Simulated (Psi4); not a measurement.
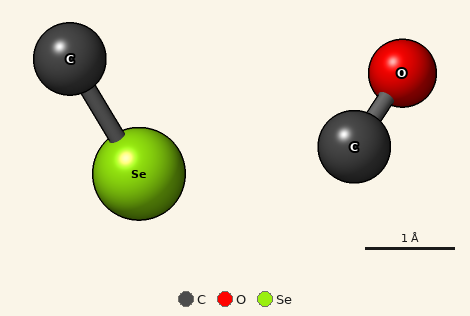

*The structure as given in the input (ball-and-stick view, seen at a tilt).*

Bond lengths as drawn: C–O 1.13 Å and C–Se 1.66 Å.

## Run report: C₂OSe, interaction calculation (part 1 of 3)

- system: C₂OSe
- method: B2PLYP/aug-cc-pVDZ, RKS, dispersion D2 (Psi4 1.11)

The geometry comes from this level: GFN2-xTB.

What the program printed:
```
Psi4 1.11 release

   => Loading Basis Set <=

    Name: AUG-CC-PVDZ
    Role: ORBITAL
    Keyword: BASIS

   => B2PLYP-D2: Empirical Dispersion <=

        s6 =       0.550000
    alpha6 =      20.000000
       sr6 =       1.100000

         ---------------------------------------------------------
                                   SCF
                              RKS Reference
                        1 Threads,   1525 MiB Core
         ---------------------------------------------------------

  ==> Geometry <==

    Molecular point group: c1
    Full point group: C1

    Geometry (in Bohr), charge = 0, multiplicity = 1:

       Center              X                  Y                   Z               Mass
    ------------   -----------------  -----------------  -----------------  -----------------
         C            1.378952051008    -0.305568714487    -2.196258600268    12.000000000000
         O           -0.179335009306     0.239466094618    -3.548924560871    15.994914619570

  Running in c1 symmetry.

  Rotational constants: A =      2.68592  B =      0.22951  C =      0.21144 [cm^-1]
  Rotational constants: A =  80521.76962  B =   6880.61643  C =   6338.95064 [MHz]
  Nuclear repulsion =   22.490327187710523

  Charge       = 0
  Multiplicity = 1
  Electrons    = 14
  Nalpha       = 7
  Nbeta        = 7

  ==> Algorithm <==

  SCF Algorithm Type is DF.
  DIIS enabled.
  MOM disabled.
  Fractional occupation disabled.
  Guess Type is SAD.
  Energy threshold   = 1.00e-06
  Density threshold  = 1.00e-06
  Integral threshold = 1.00e-12

  ==> Primary Basis <==

  Basis Set: AUG-CC-PVDZ
    Blend: AUG-CC-PVDZ
    Number of shells: 18
    Number of basis functions: 46
    Number of Cartesian functions: 50
    Spherical Harmonics?: true
    Max angular momentum: 2

  ==> DFT Potential <==

   => LibXC <=

    Version 7.1.2

   => Composite Functional: B2PLYP-D2 <=

    B2PLYP Double Hybrid Exchange-Correlation Functional

    Deriv               =              1
    GGA                 =           TRUE
    Meta                =          FALSE

    Exchange Hybrid     =           TRUE
    MP2 Hybrid          =           TRUE

   => Exchange Functionals <=

    0.4700     XC_GGA_X_B88

   => Exact (HF) Exchange <=

    0.5300               HF

   => Correlation Functionals <=

    0.7300     XC_GGA_C_LYP

   => MP2 Correlation <=

    0.2700       MP2

   => LibXC Density Thresholds  <==

    XC_GGA_C_LYP:  1.00E-14
    XC_GGA_X_B88:  1.00E-15

   => Molecular Quadrature <=

    Radial Scheme          =       TREUTLER
    Pruning Scheme         =           NONE
    Nuclear Scheme         =       TREUTLER

    Blocking Scheme        =         OCTREE
    BS radius alpha        =              1
    Pruning alpha          =              1
    Radial Points          =             75
    Spherical Points       =            302
    Total Points           =          44635
    Total Blocks           =            396
    Max Points             =            252
    Max Functions          =             46
    Weights Tolerance      =       1.00E-15

   => Loading Basis Set <=

    Name: DEF2-UNIVERSAL-JKFIT
    Role: JKFIT
    Keyword: DF_BASIS_SCF

  ==> Integral Setup <==

  DFHelper Memory: AOs need 0.003 GiB; user supplied 1.060 GiB.
  SCF_SUBTYPE=INCORE selected. In-core MEM_DF algorithm will be used.
  Using in-core AOs.

  ==> MemDFJK: Density-Fitted J/K Matrices <==

    J tasked:                   Yes
    K tasked:                   Yes
    wK tasked:                   No
    Memory [MiB]:              1084
    Algorithm:                 Core
    Schwarz Cutoff:           1E-12
    Mask sparsity (%):       0.0000
    Fitting Condition:        1E-10

   => Auxiliary Basis Set <=

  Basis Set: DEF2-UNIVERSAL-JKFIT
    Blend: DEF2-UNIVERSAL-JKFIT
    Number of shells: 50
    Number of basis functions: 152
    Number of Cartesian functions: 182
    Spherical Harmonics?: true
    Max angular momentum: 4

  Cached 100.0% of DFT collocation blocks in 0.058 [GiB].

  Minimum eigenvalue in the overlap matrix is 2.4903836279E-03.
  Reciprocal condition number of the overlap matrix is 5.9834575599E-04.
    Using symmetric orthogonalization.

  ==> Pre-Iterations <==

  SCF Guess: Superposition of Atomic Densities via on-the-fly atomic UHF (no occupation information).

   -------------------------
    Irrep   Nso     Nmo
   -------------------------
     A         46      46
   -------------------------
    Total      46      46
   -------------------------

  ==> Iterations <==

                           Total Energy        Delta E     RMS |[F,P]|

   @DF-RKS iter SAD:  -112.45973420824333   -1.12460e+02   0.00000e+00
   @DF-RKS iter   1:  -113.09962512044666   -6.39891e-01   7.36895e-03 DIIS/ADIIS
   @DF-RKS iter   2:  -113.06353902814186    3.60861e-02   1.00270e-02 DIIS/ADIIS
   @DF-RKS iter   3:  -113.13913594187990   -7.55969e-02   9.00690e-04 DIIS/ADIIS
   @DF-RKS iter   4:  -113.13994197427049   -8.06032e-04   8.35107e-05 DIIS
   @DF-RKS iter   5:  -113.13994870552877   -6.73126e-06   1.34808e-05 DIIS
   @DF-RKS iter   6:  -113.13994886487301   -1.59344e-07   1.58730e-06 DIIS
   @DF-RKS iter   7:  -113.13994886769663   -2.82363e-09   1.11065e-07 DIIS
  Energy and wave function converged.

  ==> Post-Iterations <==

   Electrons on quadrature grid:
      Ntotal   =   14.0000001844 ; deviation = 1.844e-07

    Orbital Energies [Eh]
    ---------------------

    Doubly Occupied:

       1A    -19.855908     2A    -10.758231     3A     -1.324590
       4A     -0.679304     5A     -0.549521     6A     -0.549521
       7A     -0.456767

    Virtual:

       8A      0.021913     9A      0.021913    10A      0.050843
      11A      0.076346    12A      0.096924    13A      0.096924
      14A      0.179849    15A      0.199667    16A      0.199667
      17A      0.276460    18A      0.360883    19A      0.360883
      20A      0.443416    21A      0.519071    22A      0.519071
      23A      0.614885    24A      0.634845    25A      0.634845
      26A      0.802356    27A      0.928218    28A      0.939018
      29A      0.939018    30A      1.064937    31A      1.064937
      32A      1.278823    33A      1.487555    34A      1.487555
      35A      1.507317    36A      1.507317    37A      1.812204
      38A      1.812204    39A      1.983806    40A      2.041095
      41A      2.790956    42A      3.321216    43A      3.321216
      44A      3.439943    45A      3.439943    46A      3.788374

    Final Occupation by Irrep:
              A
    DOCC [     7 ]
    NA   [     7 ]
    NB   [     7 ]

  @DF-RKS Final Energy:  -113.13994886769663

   => Energetics <=

    Nuclear Repulsion Energy =             22.4903271877105233
    One-Electron Energy =                -198.1274881087144308
    Two-Electron Energy =                  69.1403602408866220
    DFT Exchange-Correlation Energy =      -6.6431474406560911
    Empirical Dispersion Energy =          -0.0000007469232576
    VV10 Nonlocal Energy =                  0.0000000000000000
    Total Energy =                       -113.1399488676966314

Computation Completed

Properties will be evaluated at   0.000000,   0.000000,   0.000000 [a0]

Properties computed using the SCF density matrix

 Multipole Moments:

 ------------------------------------------------------------------------------------
     Multipole            Electronic (a.u.)      Nuclear  (a.u.)        Total (a.u.)
 ------------------------------------------------------------------------------------

 L = 1.  Multiply by 2.5417464519 to convert [e a0] to [Debye]
 Dipole X            :         -6.8202202            6.8390322            0.0188121
 Dipole Y            :         -0.0888963            0.0823165           -0.0065798
 Dipole Z            :         41.5852778          -41.5689481            0.0163298
 Magnitude           :                                                    0.0257653

 ------------------------------------------------------------------------------------

	total time  =          1 seconds =       0.02 minutes

   => Loading Basis Set <=

    Name: (AUG-CC-PVDZ AUX)
    Role: RIFIT
    Keyword: DF_BASIS_MP2

	 --------------------------------------------------------
	                          DF-MP2
	      2nd-Order Density-Fitted Moller-Plesset Theory
	              RMP2 Wavefunction,   1 Threads

	 --------------------------------------------------------

   => Auxiliary Basis Set <=

  Basis Set: (AUG-CC-PVDZ AUX)
    Blend: AUG-CC-PVDZ-RI
    Number of shells: 44
    Number of basis functions: 144
    Number of Cartesian functions: 172
    Spherical Harmonics?: true
    Max angular momentum: 3

	 --------------------------------------------------------
	                 NBF =    46, NAUX =   144
	 --------------------------------------------------------
	   CLASS    FOCC     OCC    AOCC    AVIR     VIR    FVIR
	   PAIRS       2       7       5      39      39       0
	 --------------------------------------------------------

	-----------------------------------------------------------
	 ==================> DF-MP2 Energies <====================
	-----------------------------------------------------------
	 Reference Energy          =    -113.1399488676966314 [Eh]
	 Singles Energy            =      -0.0000000000000000 [Eh]
	 Same-Spin Energy          =      -0.0997439808110757 [Eh]
	 Opposite-Spin Energy      =      -0.2757773333499730 [Eh]
	 Correlation Energy        =      -0.3755213141610487 [Eh]
	 Total Energy              =    -113.5154701818576797 [Eh]
	-----------------------------------------------------------
	 ================> DF-SCS-MP2 Energies <==================
	-----------------------------------------------------------
	 SCS Same-Spin Scale       =       0.3333333333333333 [-]
	 SCS Opposite-Spin Scale   =       1.2000000000000000 [-]
	 SCS Same-Spin Energy      =      -0.0332479936036919 [Eh]
	 SCS Opposite-Spin Energy  =      -0.3309328000199676 [Eh]
	 SCS Correlation Energy    =      -0.3641807936236595 [Eh]
	 SCS Total Energy          =    -113.5041296613202917 [Eh]
	-----------------------------------------------------------

    B2PLYP-D2 Energy Summary
    ------------------------
    DFT Reference Energy                  =  -113.1399488676966314
    Scaled MP2 Correlation                =    -0.1013907548234831
    @Final double-hybrid DFT total energy =  -113.2413396225201154

	total time  =          0 seconds =       0.00 minutes

    Psi4 run time: 0:00:01.13

    -----------------------------------------------------------------------
                               Psi4 1.11 release

    h
    h
    h

    -----------------------------------------------------------------------

    Memory:     1.5 GiB
    Threads:    1
                ecpint, einsums, f̶o̶r̶t̶e̶, gauxc, gcp, g̶d̶m̶a̶, geometric, g̶p̶u̶_̶d̶f̶c̶c̶,
                i̶n̶t̶e̶g̶r̶a̶t̶o̶r̶x̶x̶, i̶p̶i̶, libefp, m̶d̶i̶, m̶p̶2̶d̶, m̶r̶c̶c̶, ooo,
                o̶p̶e̶n̶f̶e̶r̶m̶i̶o̶n̶p̶s̶i̶4̶, pcmsolver, p̶s̶i̶4̶f̶o̶c̶k̶c̶i̶, p̶s̶i̶x̶a̶s̶,
                p̶y̶e̶i̶n̶s̶u̶m̶s̶, r̶e̶s̶p̶, s̶i̶m̶i̶n̶t̶, s̶n̶s̶m̶p̶2̶,
                v̶2̶r̶d̶m̶_̶c̶a̶s̶s̶c̶f̶

  ==> Geometry <==

    Molecular point group: c1
    Full point group: C1

    Geometry (in Bohr), charge = 0, multiplicity = 1:

       Center              X                  Y                   Z               Mass
    ------------   -----------------  -----------------  -----------------  -----------------
         C           -0.960169844345     1.437457971852     3.463527837262    12.000000000000
         SE          -0.239447197357    -1.371355351984     2.281674221139    79.916521800000

  Running in c1 symmetry.

  Rotational constants: A =      0.58932  B =      0.09282  C =      0.08019 [cm^-1]
  Rotational constants: A =  17667.46076  B =   2782.59133  C =   2403.97056 [MHz]
  Nuclear repulsion =   65.146628197895154

  Charge       = 0
  Multiplicity = 1
  Electrons    = 40
  Nalpha       = 20
  Nbeta        = 20

  ==> Primary Basis <==

  Basis Set: AUG-CC-PVDZ
    Blend: AUG-CC-PVDZ
    Number of shells: 23
    Number of basis functions: 59
    Number of Cartesian functions: 64
    Spherical Harmonics?: true
    Max angular momentum: 2

   => Molecular Quadrature <=

    Radial Scheme          =       TREUTLER
    Pruning Scheme         =           NONE
    Nuclear Scheme         =       TREUTLER

    Blocking Scheme        =         OCTREE
    BS radius alpha        =              1
    Pruning alpha          =              1
    Radial Points          =             75
    Spherical Points       =            302
    Total Points           =          44213
    Total Blocks           =            411
    Max Points             =            254
    Max Functions          =             59
    Weights Tolerance      =       1.00E-15

  ==> Integral Setup <==

  DFHelper Memory: AOs need 0.011 GiB; user supplied 1.046 GiB.
  SCF_SUBTYPE=INCORE selected. In-core MEM_DF algorithm will be used.
  Using in-core AOs.

  ==> MemDFJK: Density-Fitted J/K Matrices <==

    J tasked:                   Yes
    K tasked:                   Yes
    wK tasked:                   No
    Memory [MiB]:              1070
    Algorithm:                 Core
    Schwarz Cutoff:           1E-12
    Mask sparsity (%):       0.0000
    Fitting Condition:        1E-10

   => Auxiliary Basis Set <=

  Basis Set: DEF2-UNIVERSAL-JKFIT
    Blend: DEF2-UNIVERSAL-JKFIT
    Number of shells: 85
    Number of basis functions: 341
    Number of Cartesian functions: 460
    Spherical Harmonics?: true
    Max angular momentum: 5

  Cached 100.0% of DFT collocation blocks in 0.072 [GiB].

  Minimum eigenvalue in the overlap matrix is 8.2824837164E-04.
  Reciprocal condition number of the overlap matrix is 1.9522239873E-04.
    Using symmetric orthogonalization.

  ==> Pre-Iterations <==
```

Cost: the Psi4 run behind this (4 atoms in its input) took 19 s of wall time on one thread of AMD EPYC 7B13 (Zen 3). The host was shared with other jobs.
